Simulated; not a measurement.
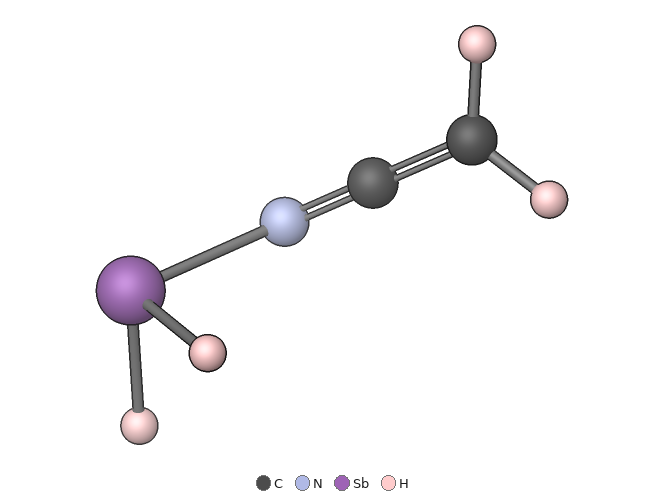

Starting geometry of the run.

Input file:

```yaml
crystal:
  periodic: [false, false, false]
  atoms:
    - {symbol: C, position_ang: [0.226951, 1.834930, 0.168543]}
    - {symbol: C, position_ang: [-0.122927, 0.702236, -0.396606]}
    - {symbol: N, position_ang: [-0.436930, -0.310824, -0.976376]}
    - {symbol: Sb, position_ang: [-0.867491, -2.084398, 0.002541]}
    - {symbol: H, position_ang: [1.273106, 2.073496, 0.300534]}
    - {symbol: H, position_ang: [-0.527078, 2.539808, 0.489608]}
    - {symbol: H, position_ang: [0.285129, -2.944550, -0.919759]}
    - {symbol: H, position_ang: [0.261441, -1.867797, 1.275715]}
basis:
  gaussian: {orbitals: def2-SVP}
magnetization: {spin_polarized: true, initial_magnetization: 0}
hamiltonian: {xc: {name: PBE}}
md: {timestep: 0.5 fs, n_steps: 50, ensemble: nvt_nose_hoover, temperature: 1000, initial_velocities: maxwell_boltzmann, seed: 958}
```

Command:

```sh
dft run in.yaml --threads 2 --pin off --events-out ev --progress --plain --max-ram 4352MiB
```

Result (its end):

```
mean field -10157.06778803 eV, -373.2653565022 hartree, gradient 1.8e-5 eV, S^2 0.000000; 1 other end points of the search recorded, 0 dependent functions left out
the calculation of the forces begins
reference -10157.06782422 eV, -373.2653578323 hartree; 23, 23 occupied and 65, 65 virtual orbitals, 1036 factors
md step    50: t =    25.00 fs  T =   527.0 K  F+E_penalty+E_count = -10157.06778803 eV  E_kin = 0.408755 eV  conserved = -10156.66649574 eV  (33 SCF iters)
Total energy: -10157.06782422 eV, -373.2653578323 hartree
Atom 0 at     0.277495     1.840802     0.129434 Å, force    -0.633528     2.585030     2.374286 eV/Å
Atom 1 at    -0.180338     0.704192    -0.294478 Å, force     0.128001    -1.068228    -1.375079 eV/Å
Atom 2 at    -0.438762    -0.266553    -0.997875 Å, force    -0.885898    -0.720796     0.093131 eV/Å
Atom 3 at    -0.866445    -2.092394    -0.005993 Å, force    -0.105981    -0.129979     0.554529 eV/Å
Atom 4 at     1.147657     2.236980    -0.377573 Å, force     0.766990     0.189362     0.037258 eV/Å
Atom 5 at    -0.240806     2.473898     0.936035 Å, force     0.557899    -0.728258    -1.193029 eV/Å
Atom 6 at     0.522771    -3.045054    -0.386099 Å, force     0.290355     0.046615    -0.132056 eV/Å
Atom 7 at    -0.156038    -1.607404     1.552417 Å, force    -0.117838    -0.173745    -0.359041 eV/Å
Dipole moment:    -0.059319    -0.240058     0.207320 e Å
```

The calculation finished and met its thresholds.

Run time: the calculation behind this (8 atoms in its input) took 75 s of wall time on 2 threads of Intel Xeon Platinum 8375C. The host was shared, so the time is rough. The program was a development build.
